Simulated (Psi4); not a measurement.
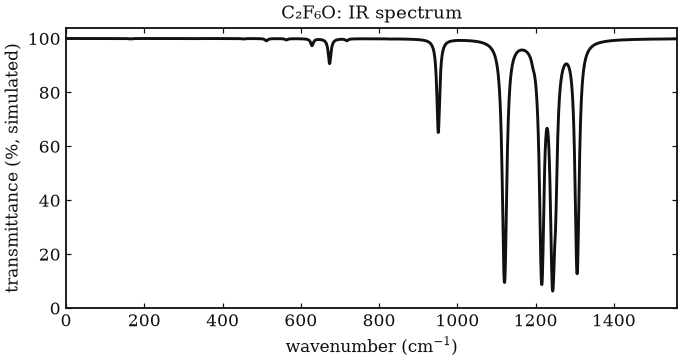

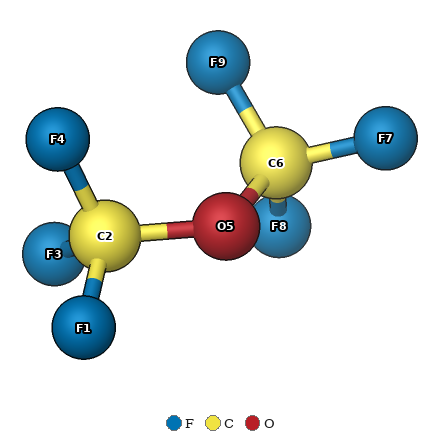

Infrared spectrum of C₂F₆O, SMILES FC(F)(F)OC(F)(F)F. Unscaled harmonic wavenumbers and double-harmonic intensities, PBE/def2-SVP (dispersion D3(BJ)) in Psi4 1.11, at a geometry relaxed at this level, isolated molecule. Lorentzian lines of 8 cm⁻¹ full width. Close modes add up in the curve.

**Which lines are the most intense?**

1243.6 cm⁻¹ (637.9 km/mol), 1215.8 cm⁻¹ (592.0 km/mol) and 1120.5 cm⁻¹ (587.1 km/mol).

**Which is the highest mode?**

1306.1 cm⁻¹ (509.1 km/mol).

**List the modes.**

```tsv
cm⁻¹	km/mol
48.3	0.0
79.3	0.0
164.3	0.4
335.6	0.0
344.8	0.1
356.5	0.0
452.6	0.4
511.8	2.1
562.9	1.2
570.1	0.0
628.5	6.5
673.5	24.2
717.3	1.8
830.5	0.1
951.3	106.2
1120.5	587.1
1193.2	4.4
1215.8	592.0
1243.6	637.9
1250.9	147.5
1306.1	509.1
```

Known limits of this run: double-zeta basis.

Run time: the Psi4 run behind this (9 atoms in its input) took 6.8 min of wall time on one thread of AMD EPYC 9R45 (Zen 5). The command was `psi4 -i job.inp -o job.out -n 1`. The host was shared, so the time is rough.
